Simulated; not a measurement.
## C2H10ClNSi2: nudged elastic band (part 1 of 2)

System: C2H10ClNSi2, SMILES C[SiH](CCl)[SiH2]N.
Method: RKS r2SCAN-D4/STO-3G.

The run did not end well. It belongs to a series of runs on one base structure; here: band between the two ends.

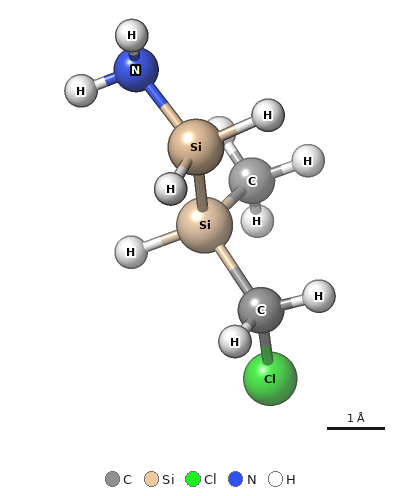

Fig. 1: The starting structure (ball-and-stick view, seen at an oblique angle). Bond lengths as drawn: C–Cl 1.86 Å, C–H 1.10 Å, C–Si 1.87 to 1.89 Å, H–N 1.06 Å, H–Si 1.45 to 1.46 Å, N–Si 1.80 Å and Si–Si 2.26 Å.

The input:
```yaml
crystal:
  periodic: [false, false, false]
  atoms:
    - { symbol: C, position_ang: [0.47519, -1.816174, 0.69086] }
    - { symbol: Si, position_ang: [0.654477, -0.038968, 0.124709] }
    - { symbol: C, position_ang: [1.542189, -0.027886, -1.548909] }
    - { symbol: Cl, position_ang: [3.203901, -0.847654, -1.446368] }
    - { symbol: Si, position_ang: [-1.335469, 1.012968, -0.126413] }
    - { symbol: "N", position_ang: [-2.132292, 1.131139, 1.482309] }
    - { symbol: H, position_ang: [0.009434, -1.867863, 1.681279] }
    - { symbol: H, position_ang: [-0.144891, -2.396548, -0.001087] }
    - { symbol: H, position_ang: [1.456218, -2.301028, 0.750518] }
    - { symbol: H, position_ang: [1.503708, 0.682735, 1.050826] }
    - { symbol: H, position_ang: [1.736974, 0.990441, -1.924085] }
    - { symbol: H, position_ang: [0.990327, -0.578018, -2.328832] }
    - { symbol: H, position_ang: [-2.234227, 0.256149, -0.972126] }
    - { symbol: H, position_ang: [-1.134163, 2.30054, -0.780988] }
    - { symbol: H, position_ang: [-1.576931, 1.821998, 2.055972] }
    - { symbol: H, position_ang: [-3.037244, 1.655368, 1.336535] }
basis:
  gaussian: { orbitals: STO-3G }
hamiltonian:
  xc: r2scan
  dispersion: d4
neb:
  order_check: false
  images: 7
  f_tol: 0.05
  max_iterations: 32
  optimiser: lbfgs
  climbing: immediate
  final_atoms:
    - { symbol: C, position_ang: [0.3977279, -1.67578182, 0.76976939] }
    - { symbol: Si, position_ang: [0.66461869, 0.05350199, 0.09162077] }
    - { symbol: C, position_ang: [1.51994674, -0.09760323, -1.59087791] }
    - { symbol: Cl, position_ang: [3.1256086, -1.02336706, -1.46556373] }
    - { symbol: Si, position_ang: [-1.28518124, 1.20404075, -0.18114279] }
    - { symbol: "N", position_ang: [-2.3582239, 1.36547615, 1.24793788] }
    - { symbol: H, position_ang: [-0.01421151, -1.64839472, 1.78493249] }
    - { symbol: H, position_ang: [-0.2927534, -2.25253762, 0.14430192] }
    - { symbol: H, position_ang: [1.34704654, -2.22183391, 0.80885961] }
    - { symbol: H, position_ang: [1.57898269, 0.76140615, 0.96529796] }
    - { symbol: H, position_ang: [1.77652003, 0.88074014, -2.02993511] }
    - { symbol: H, position_ang: [0.9169126, -0.65372575, -2.32759228] }
    - { symbol: H, position_ang: [-2.07421822, 0.5514917, -1.20546391] }
    - { symbol: H, position_ang: [-0.9814582, 2.55147128, -0.6168657] }
    - { symbol: H, position_ang: [-1.79175859, 1.78693015, 2.03250649] }
    - { symbol: H, position_ang: [-2.55235772, 0.39538479, 1.61641492] }
  initial_path:
    images:
      - { positions_ang: [[0.47519, -1.816174, 0.69086], [0.654477, -0.038968, 0.124709], [1.542189, -0.027886, -1.548909], [3.203901, -0.847654, -1.446368], [-1.335469, 1.012968, -0.126413], [-2.132292, 1.131139, 1.482309], [0.009434, -1.867863, 1.681279], [-0.144891, -2.396548, -0.001087], [1.456218, -2.301028, 0.750518], [1.503708, 0.682735, 1.050826], [1.736974, 0.990441, -1.924085], [0.990327, -0.578018, -2.328832], [-2.234227, 0.256149, -0.972126], [-1.134163, 2.30054, -0.780988], [-1.576931, 1.821998, 2.055972], [-3.037244, 1.655368, 1.336535]] }
      - { positions_ang: [[0.47355882, -1.80258664, 0.71232889], [0.68064842, -0.03751446, 0.1125065], [1.52499823, -0.04000824, -1.56769185], [3.1951016, -0.85271591, -1.46966705], [-1.31346517, 1.03318103, -0.13328217], [-2.12449673, 1.163854, 1.44291964], [-0.00455652, -1.81441125, 1.69649315], [-0.15463845, -2.36755991, 0.02142739], [1.43060922, -2.29116578, 0.79862001], [1.53635842, 0.69474664, 1.04962882], [1.71685539, 0.97392919, -1.94252055], [0.97033838, -0.5919073, -2.32189792], [-2.22354374, 0.30061697, -1.00506258], [-1.11254461, 2.34977866, -0.73307047], [-1.56201241, 1.71361569, 2.07445648], [-3.05600984, 1.54534632, 1.30901172]] }
      - { positions_ang: [[0.47192764, -1.78899929, 0.73379778], [0.70681983, -0.03606091, 0.10030399], [1.50780745, -0.05213048, -1.5864747], [3.1863022, -0.85777781, -1.4929661], [-1.29146135, 1.05339405, -0.14015133], [-2.11670147, 1.19656899, 1.40353028], [-0.01854703, -1.7609595, 1.71170729], [-0.16438591, -2.33857182, 0.04394178], [1.40500044, -2.28130356, 0.84672203], [1.56900884, 0.70675828, 1.04843163], [1.69673678, 0.95741739, -1.9609561], [0.95034977, -0.60579661, -2.31496383], [-2.21286047, 0.34508493, -1.03799917], [-1.09092622, 2.39901732, -0.68515294], [-1.54709383, 1.60523338, 2.09294096], [-3.07477567, 1.43532464, 1.28148844]] }
      - { positions_ang: [[0.47029646, -1.77541193, 0.75526667], [0.73299125, -0.03460737, 0.08810149], [1.49061668, -0.06425272, -1.60525755], [3.1775028, -0.86283972, -1.51626515], [-1.26945752, 1.07360708, -0.1470205], [-2.1089062, 1.22928399, 1.36414093], [-0.03253755, -1.70750775, 1.72692144], [-0.17413336, -2.30958373, 0.06645617], [1.37939166, -2.27144135, 0.89482404], [1.60165925, 0.71876991, 1.04723445], [1.67661817, 0.94090558, -1.97939166], [0.93036115, -0.61968591, -2.30802975], [-2.20217721, 0.3895529, -1.07093575], [-1.06930783, 2.44825599, -0.63723541], [-1.53217524, 1.49685107, 2.11142544], [-3.09354151, 1.32530296, 1.25396516]] }
      - { positions_ang: [[0.46866528, -1.76182458, 0.77673556], [0.75916267, -0.03315382, 0.07589899], [1.4734259, -0.07637496, -1.62404041], [3.1687034, -0.86790163, -1.53956419], [-1.2474537, 1.09382011, -0.15388967], [-2.10111094, 1.26199898, 1.32475157], [-0.04652806, -1.654056, 1.74213558], [-0.18388081, -2.28059565, 0.08897056], [1.35378288, -2.26157913, 0.94292606], [1.63430967, 0.73078155, 1.04603726], [1.65649956, 0.92439378, -1.99782721], [0.91037254, -0.63357521, -2.30109567], [-2.19149394, 0.43402086, -1.10387233], [-1.04768944, 2.49749465, -0.58931788], [-1.51725666, 1.38846876, 2.12990992], [-3.11230735, 1.21528129, 1.22644187]] }
      - { positions_ang: [[0.45093094, -1.74031389, 0.77499402], [0.73552667, -0.01148987, 0.07982943], [1.48505611, -0.08168202, -1.61574978], [3.1579297, -0.90676798, -1.52106408], [-1.25688558, 1.12137527, -0.16070295], [-2.16538918, 1.28786828, 1.30554815], [-0.03844892, -1.65264068, 1.75283481], [-0.21109896, -2.27358114, 0.1028034], [1.35209879, -2.25164283, 0.90940944], [1.62047793, 0.7384377, 1.02585244], [1.68650467, 0.91348037, -2.00585418], [0.91200755, -0.63861285, -2.30771982], [-2.16217501, 0.46338857, -1.12927023], [-1.03113163, 2.51098881, -0.59620484], [-1.58588214, 1.48808411, 2.10555906], [-2.97231994, 1.01030716, 1.32393514]] }
      - { positions_ang: [[0.43319659, -1.7188032, 0.77325247], [0.71189068, 0.01017408, 0.08375988], [1.49668632, -0.08698909, -1.60745916], [3.147156, -0.94563434, -1.50256396], [-1.26631747, 1.14893043, -0.16751623], [-2.22966742, 1.31373757, 1.28634472], [-0.03036979, -1.65122536, 1.76353404], [-0.23831711, -2.26656663, 0.11663624], [1.35041471, -2.24170652, 0.87589283], [1.60664618, 0.74609385, 1.00566761], [1.71650979, 0.90256696, -2.01388116], [0.91364257, -0.64365048, -2.31434397], [-2.13285608, 0.49275628, -1.15466812], [-1.01457382, 2.52448296, -0.60309179], [-1.65450762, 1.58769945, 2.0812082], [-2.83233253, 0.80533304, 1.4214284]] }
      - { positions_ang: [[0.41546225, -1.69729251, 0.77151093], [0.68825468, 0.03183804, 0.08769032], [1.50831653, -0.09229616, -1.59916853], [3.1363823, -0.9845007, -1.48406385], [-1.27574936, 1.17648559, -0.17432951], [-2.29394566, 1.33960686, 1.2671413], [-0.02229065, -1.64981004, 1.77423326], [-0.26553526, -2.25955212, 0.13046908], [1.34873062, -2.23177022, 0.84237622], [1.59281443, 0.75375, 0.98548279], [1.74651491, 0.89165355, -2.02190813], [0.91527758, -0.64868811, -2.32096812], [-2.10353715, 0.52212399, -1.18006602], [-0.99801601, 2.53797712, -0.60997874], [-1.72313311, 1.6873148, 2.05685735], [-2.69234513, 0.60035891, 1.51892166]] }
      - { positions_ang: [[0.3977279, -1.67578182, 0.76976939], [0.66461869, 0.05350199, 0.09162077], [1.51994674, -0.09760323, -1.59087791], [3.1256086, -1.02336706, -1.46556373], [-1.28518124, 1.20404075, -0.18114279], [-2.3582239, 1.36547615, 1.24793788], [-0.01421151, -1.64839472, 1.78493249], [-0.2927534, -2.25253762, 0.14430192], [1.34704654, -2.22183391, 0.80885961], [1.57898269, 0.76140615, 0.96529796], [1.77652003, 0.88074014, -2.02993511], [0.9169126, -0.65372575, -2.32759228], [-2.07421822, 0.5514917, -1.20546391], [-0.9814582, 2.55147128, -0.6168657], [-1.79175859, 1.78693015, 2.03250649], [-2.55235772, 0.39538479, 1.61641492]] }
```

Launch command:
```bash
dft run input.yaml --threads 1 --pin off --max-ram 2048MiB --backend cpu --events-out ev --progress --plain --runs-dir out
```

The program's output:
```
Engine: dft, x86_64-unknown-linux-gnu
Functional definition: r2SCAN
  parameter k0 = 0.174
  parameter k1 = 0.065
  parameter a1 = 4.9479
  exchange = r2scan_x(k0 = k0, k1 = k1, a1 = a1)
  correlation = r2scan_c
715 factors; integrals over basis functions are off by at most 1.5e-5 eV
mean field evaluation 1: about -31636.2651 eV, gradient 2.8e1 eV
mean field evaluation 2: about -31635.0040 eV, gradient 3.5e1 eV
mean field evaluation 4: about -31638.8975 eV, gradient 9.6e-1 eV
mean field evaluation 8: about -31638.8025 eV, gradient 3.2e-2 eV
mean field -31638.80247209 eV, -1162.7045452987 hartree, gradient 6.5e-5 eV, S^2 0.000000; 0 other end points of the search recorded, 0 dependent functions left out
the calculation of the forces begins
reference -31638.80248023 eV, -1162.7045455980 hartree; 37, 37 occupied and 15, 15 virtual orbitals, 715 factors
716 factors; integrals over basis functions are off by at most 1.5e-5 eV
mean field evaluation 16: about -31638.8300 eV, gradient 5.1e0 eV
mean field -31638.82570360 eV, -1162.7053990410 hartree, gradient 2.0e-5 eV, S^2 0.000000; 0 other end points of the search recorded, 0 dependent functions left out
[... from here on the field's lines of each further geometry are left out, up to the last ...]
NEB iter   1: max|band force component| = 1.984e1 eV/Å  barrier→ = 2.5233 eV  barrier← = 2.5464 eV  CI = image 6  Δτ_max = 0.2000 Å  (193 SCF iters)
NEB iter   2: max|band force component| = 8.966e0 eV/Å  barrier→ = 1.0726 eV  barrier← = 1.0956 eV  CI = image 6  Δτ_max = 0.0474 Å  (168 SCF iters)
NEB iter   3: max|band force component| = 5.329e0 eV/Å  barrier→ = 0.5529 eV  barrier← = 0.5760 eV  CI = image 4  Δτ_max = 0.0837 Å  (165 SCF iters)
NEB iter   4: max|band force component| = 2.204e0 eV/Å  barrier→ = 0.4327 eV  barrier← = 0.4558 eV  CI = image 4  Δτ_max = 0.0134 Å  (175 SCF iters)
NEB iter   5: max|band force component| = 9.123e-1 eV/Å  barrier→ = 0.3852 eV  barrier← = 0.4083 eV  CI = image 4  Δτ_max = 0.0401 Å  (156 SCF iters)
NEB iter   6: max|band force component| = 1.090e0 eV/Å  barrier→ = 0.2821 eV  barrier← = 0.3052 eV  CI = image 4  Δτ_max = 0.0165 Å  (175 SCF iters)
NEB iter   7: max|band force component| = 7.214e-1 eV/Å  barrier→ = 0.2553 eV  barrier← = 0.2784 eV  CI = image 4  Δτ_max = 0.0155 Å  (163 SCF iters)
NEB iter   8: max|band force component| = 7.699e-1 eV/Å  barrier→ = 0.2274 eV  barrier← = 0.2505 eV  CI = image 4  Δτ_max = 0.0125 Å  (155 SCF iters)
NEB iter   9: max|band force component| = 7.805e-1 eV/Å  barrier→ = 0.2157 eV  barrier← = 0.2388 eV  CI = image 5  Δτ_max = 0.0117 Å  (153 SCF iters)
NEB iter  10: max|band force component| = 5.753e-1 eV/Å  barrier→ = 0.2092 eV  barrier← = 0.2323 eV  CI = image 5  Δτ_max = 0.0250 Å  (145 SCF iters)
NEB iter  11: max|band force component| = 1.242e0 eV/Å  barrier→ = 0.2073 eV  barrier← = 0.2304 eV  CI = image 5  Δτ_max = 0.0191 Å  (161 SCF iters)
NEB iter  12: max|band force component| = 1.156e0 eV/Å  barrier→ = 0.2021 eV  barrier← = 0.2251 eV  CI = image 5  Δτ_max = 0.0057 Å  (150 SCF iters)
NEB iter  13: max|band force component| = 5.294e-1 eV/Å  barrier→ = 0.1932 eV  barrier← = 0.2163 eV  CI = image 5  Δτ_max = 0.0237 Å  (138 SCF iters)
NEB iter  14: max|band force component| = 9.119e-1 eV/Å  barrier→ = 0.1897 eV  barrier← = 0.2128 eV  CI = image 5  Δτ_max = 0.0144 Å  (165 SCF iters)
NEB iter  15: max|band force component| = 8.472e-1 eV/Å  barrier→ = 0.1870 eV  barrier← = 0.2101 eV  CI = image 5  Δτ_max = 0.0037 Å  (143 SCF iters)
NEB iter  16: max|band force component| = 4.381e-1 eV/Å  barrier→ = 0.1826 eV  barrier← = 0.2056 eV  CI = image 5  Δτ_max = 0.0196 Å  (135 SCF iters)
NEB iter  17: max|band force component| = 7.496e-1 eV/Å  barrier→ = 0.1814 eV  barrier← = 0.2045 eV  CI = image 5  Δτ_max = 0.0120 Å  (165 SCF iters)
NEB iter  18: max|band force component| = 6.787e-1 eV/Å  barrier→ = 0.1799 eV  barrier← = 0.2030 eV  CI = image 5  Δτ_max = 0.0035 Å  (138 SCF iters)
NEB iter  19: max|band force component| = 2.748e-1 eV/Å  barrier→ = 0.1768 eV  barrier← = 0.1999 eV  CI = image 5  Δτ_max = 0.0076 Å  (124 SCF iters)
NEB iter  20: max|band force component| = 3.582e-1 eV/Å  barrier→ = 0.1764 eV  barrier← = 0.1995 eV  CI = image 5  Δτ_max = 0.0059 Å  (138 SCF iters)
NEB iter  21: max|band force component| = 3.259e-1 eV/Å  barrier→ = 0.1759 eV  barrier← = 0.1990 eV  CI = image 5  Δτ_max = 0.0034 Å  (135 SCF iters)
NEB iter  22: max|band force component| = 3.677e-1 eV/Å  barrier→ = 0.1759 eV  barrier← = 0.1990 eV  CI = image 5  Δτ_max = 0.0058 Å  (137 SCF iters)
NEB iter  23: max|band force component| = 2.971e-1 eV/Å  barrier→ = 0.1754 eV  barrier← = 0.1985 eV  CI = image 5  Δτ_max = 0.0029 Å  (129 SCF iters)
NEB iter  24: max|band force component| = 3.315e-1 eV/Å  barrier→ = 0.1754 eV  barrier← = 0.1985 eV  CI = image 5  Δτ_max = 0.0054 Å  (131 SCF iters)
NEB iter  25: max|band force component| = 2.977e-1 eV/Å  barrier→ = 0.1751 eV  barrier← = 0.1982 eV  CI = image 5  Δτ_max = 0.0027 Å  (129 SCF iters)
NEB iter  26: max|band force component| = 3.082e-1 eV/Å  barrier→ = 0.1750 eV  barrier← = 0.1981 eV  CI = image 5  Δτ_max = 0.0049 Å  (129 SCF iters)
NEB iter  27: max|band force component| = 2.515e-1 eV/Å  barrier→ = 0.1747 eV  barrier← = 0.1978 eV  CI = image 5  Δτ_max = 0.0028 Å  (129 SCF iters)
NEB iter  28: max|band force component| = 3.101e-1 eV/Å  barrier→ = 0.1748 eV  barrier← = 0.1979 eV  CI = image 5  Δτ_max = 0.0050 Å  (130 SCF iters)
NEB iter  29: max|band force component| = 2.764e-1 eV/Å  barrier→ = 0.1745 eV  barrier← = 0.1976 eV  CI = image 5  Δτ_max = 0.0022 Å  (128 SCF iters)
NEB iter  30: max|band force component| = 2.663e-1 eV/Å  barrier→ = 0.1744 eV  barrier← = 0.1975 eV  CI = image 5  Δτ_max = 0.1186 Å  (128 SCF iters)
NEB iter  31: max|band force component| = 1.759e0 eV/Å  barrier→ = 0.2016 eV  barrier← = 0.2247 eV  CI = image 5  Δτ_max = 0.0339 Å  (169 SCF iters)
the calculation of the forces begins
reference -31638.75172640 eV, -1162.7026804290 hartree; 37, 37 occupied and 15, 15 virtual orbitals, 715 factors
these checks for a lower state are left out or cut short: starts, cluster_reference, orbital_swaps, neighbouring_geometries, increment
715 factors; integrals over basis functions are off by at most 3.0e-5 eV
mean field -31638.80662273 eV, -1162.7046978318 hartree, gradient 2.3e-5 eV, S^2 0.000000; 0 other end points of the search recorded, 0 dependent functions left out
the calculation of the forces begins
reference -31638.80663089 eV, -1162.7046981318 hartree; 37, 37 occupied and 15, 15 virtual orbitals, 715 factors
NEB iter  32: max|band force component| = 1.305e0 eV/Å  barrier→ = 0.1820 eV  barrier← = 0.2051 eV  CI = image 5  Δτ_max = 0.0131 Å  (156 SCF iters)
```

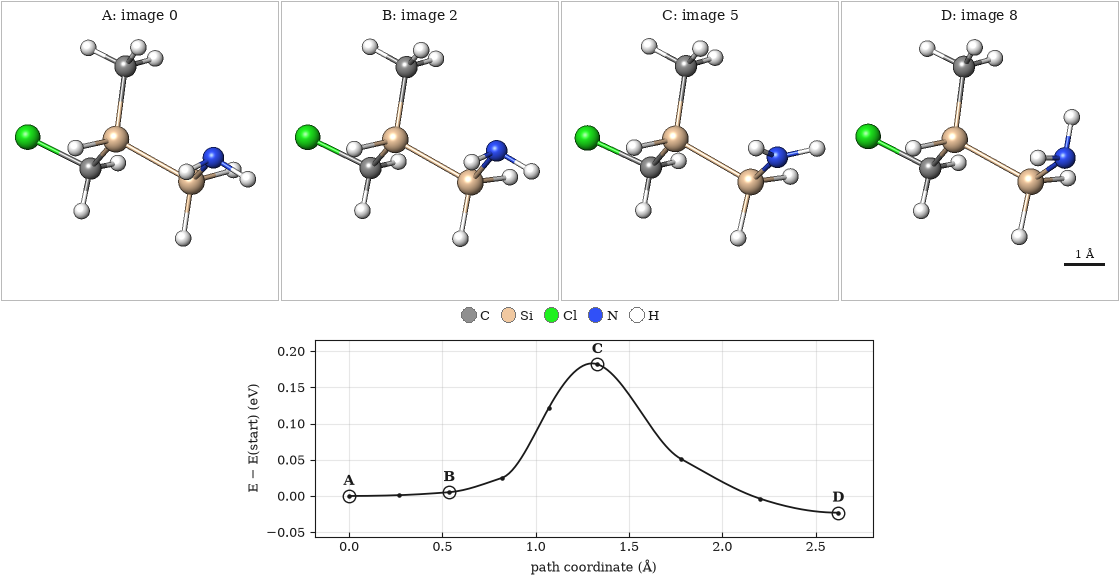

Fig. 2: Images of the last band (counted from 0; ball-and-stick, seen at a tilt) above the energy along the path; the line is a cubic interpolation that uses the forces. The highest image is number 5, 0.182 eV above the start and 0.205 eV above the end (the climbing image); the end lies 0.023 eV below the start. The path is 2.62 Å long. The band had not converged after 32 iterations.

Timing: the r2SCAN-D4/STO-3G path search behind this (16 atoms in its input) lasted 22 min of wall time on one thread of Intel Xeon at 2.7 GHz, with a peak memory of 0.16 GiB. The host was shared, and the program was a development build.
